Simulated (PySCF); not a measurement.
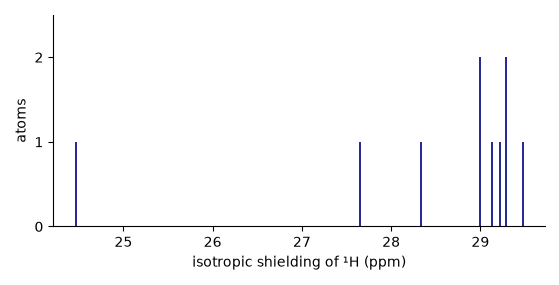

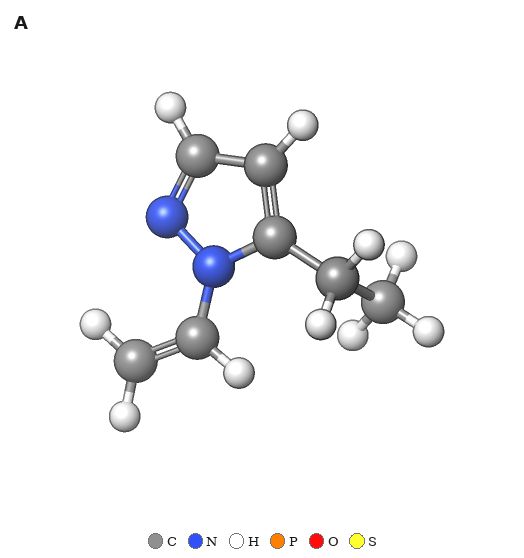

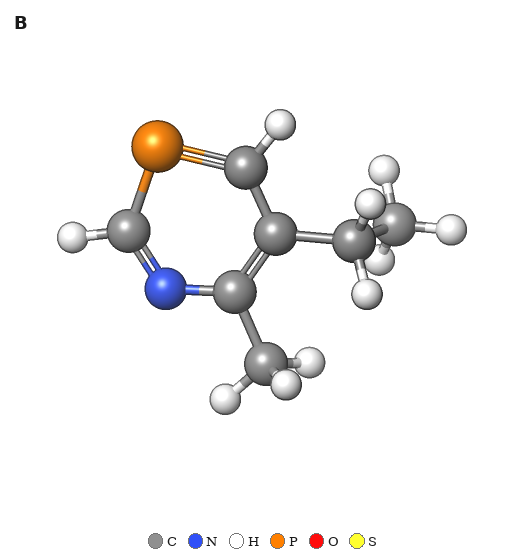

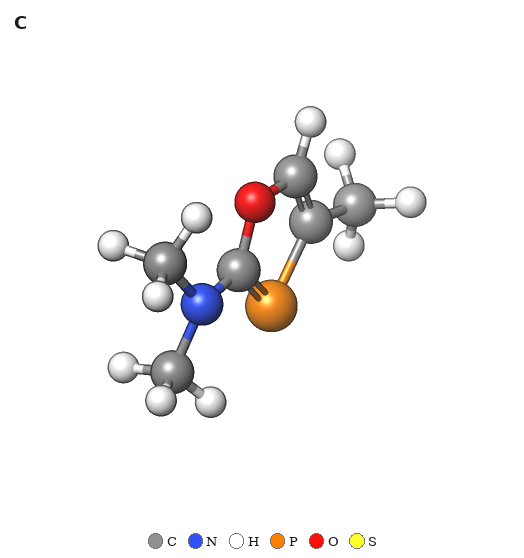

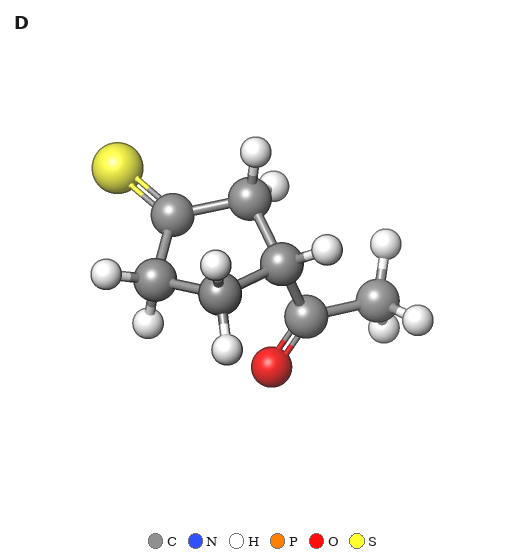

The sticks are computed shieldings of one of the molecules, for one fixed geometry (GFN2-xTB) with near-equal lines merged to their mean. Low shielding means a high chemical shift. Method: GIAO PBE0/pcSseg-1 NMR shielding, non-relativistic, gas phase (PySCF 2.14.0).

> Match the spectrum to a structure.

C, `Cc1coc(N(C)C)p1`. Its 10 H atoms give lines at 24.46, 27.66, 28.33, 29.00 (2 atoms), 29.13, 29.22, 29.28 (2 atoms), 29.47 ppm.

The geometry is semi-empirical. Around P such bond lengths and angles can be off by a tenth of an ångström or more and by several degrees, and values that hang on the shape move with them.

Cost: 4 timed runs behind this (PBE0/pcSseg-1 NMR shielding; inputs of 19 atoms) took 34 to 42 s of wall time each, on one thread of Arm Neoverse V1. The hosts were shared with other jobs, which can slow a run.
